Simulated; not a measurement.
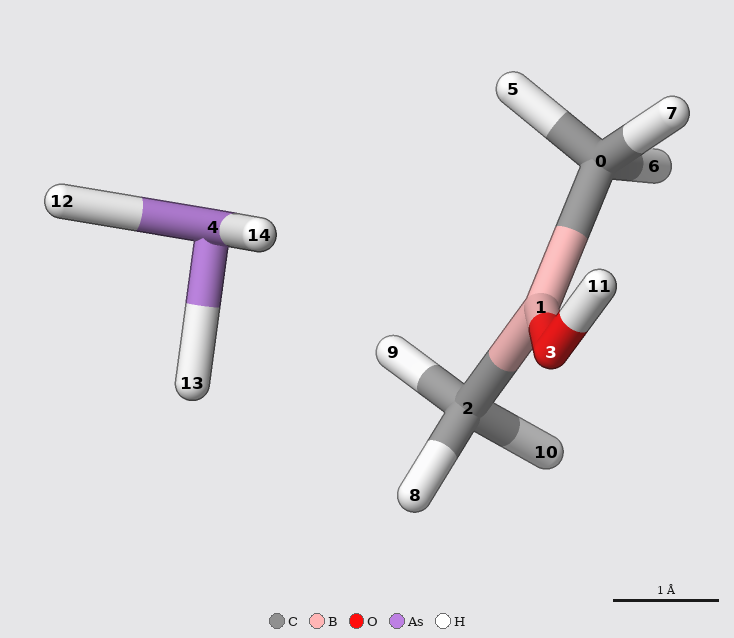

The picture shows the input geometry. Atoms are numbered from 0, in the order of the input.

Input file:

```yaml
crystal:
  periodic: [false, false, false]
  atoms:
    - {symbol: C, position_ang: [-1.118776, -0.381780, 1.628655]}
    - {symbol: B, position_ang: [-0.136870, -0.846558, 0.489665]}
    - {symbol: C, position_ang: [1.421798, -0.809170, 0.663282]}
    - {symbol: O, position_ang: [-0.612753, -1.300152, -0.708331]}
    - {symbol: As, position_ang: [0.024790, 1.945253, -1.701721]}
    - {symbol: H, position_ang: [-1.109260, 0.714207, 1.668078]}
    - {symbol: H, position_ang: [-0.792076, -0.721699, 2.615221]}
    - {symbol: H, position_ang: [-2.158361, -0.692232, 1.486217]}
    - {symbol: H, position_ang: [1.960731, -0.974212, -0.271309]}
    - {symbol: H, position_ang: [1.755034, 0.134828, 1.104471]}
    - {symbol: H, position_ang: [1.727255, -1.592281, 1.367844]}
    - {symbol: H, position_ang: [-1.572679, -1.321160, -0.742297]}
    - {symbol: H, position_ang: [0.340990, 3.192287, -2.516449]}
    - {symbol: H, position_ang: [1.189549, 1.175408, -2.299127]}
    - {symbol: H, position_ang: [-0.941270, 1.426363, -2.754597]}
basis:
  gaussian: {orbitals: def2-SVP}
magnetization: {spin_polarized: true, initial_magnetization: 0}
hamiltonian: {xc: {name: PBE}, dispersion: d4}
md: {timestep: 1 fs, n_steps: 20, ensemble: nvt_langevin, temperature: 1000, initial_velocities: maxwell_boltzmann, friction: 0.01, seed: 427}
```

It was started with:

```sh
dft run in.yaml --threads 4 --pin off --events-out ev --progress --plain --max-ram 11315MiB
```

Result (its end):

```
mean field -65775.52412659 eV, -2417.2059274008 hartree, gradient 2.3e-5 eV, S^2 0.000000; 1 other end points of the search recorded, 0 dependent functions left out
the calculation of the forces begins
reference -65775.52416511 eV, -2417.2059288162 hartree; 34, 34 occupied and 104, 104 virtual orbitals, 1556 factors
md step    20: t =    20.00 fs  T =   835.6 K  F+E_penalty+E_count = -65775.79756718 eV  E_kin = 1.620048 eV  (31 SCF iters, 5 dispersion substeps)
Total energy: -65775.79760569 eV, -2417.2159775722 hartree
Atom 0 at    -1.033378    -0.594451     1.924195 Å, force     0.216225     0.701086    -0.249429 eV/Å
Atom 1 at    -0.150434    -0.740595     0.510047 Å, force     1.168259     0.218989     3.691573 eV/Å
Atom 2 at     1.464100    -0.582156     0.713076 Å, force    -3.232816     1.263757     4.737182 eV/Å
Atom 3 at    -0.601335    -1.113028    -0.677625 Å, force    -1.798314    -1.073009    -1.464251 eV/Å
Atom 4 at    -0.034550     1.956207    -1.792746 Å, force    -0.442535     0.375865    -0.045992 eV/Å
Atom 5 at    -0.913157     0.467119     2.316300 Å, force     0.160879    -0.607987    -0.327892 eV/Å
Atom 6 at    -0.691278    -1.230375     2.779430 Å, force     0.424701     0.057492    -0.418755 eV/Å
Atom 7 at    -2.131251    -0.735140     1.978508 Å, force    -0.210552    -0.121140    -0.641671 eV/Å
Atom 8 at     2.000175    -0.682729    -0.107240 Å, force     2.957244    -0.449678    -4.889132 eV/Å
Atom 9 at     1.788043     0.384702     1.232572 Å, force    -0.463840    -0.776922    -0.428376 eV/Å
Atom 10 at     1.822164    -1.389106     1.395792 Å, force    -0.281080     0.036720     0.075789 eV/Å
Atom 11 at    -1.546236    -1.449544    -0.667558 Å, force     1.056370     0.666925     0.004213 eV/Å
Atom 12 at     0.307317     2.698349    -3.098604 Å, force     0.007349     0.117421     0.023799 eV/Å
Atom 13 at     1.249846     1.177490    -1.872899 Å, force     0.504224    -0.321653    -0.024701 eV/Å
Atom 14 at    -0.780478     0.883415    -2.587564 Å, force    -0.066113    -0.087867    -0.042355 eV/Å
Dipole moment:    -0.239549    -0.177784    -0.003119 e Å
```

The calculation finished and met its thresholds.

The calculation behind this (15 atoms in its input) took 61 s on 4 threads of Arm Neoverse V1. The host was shared with other jobs. The program was a development build.
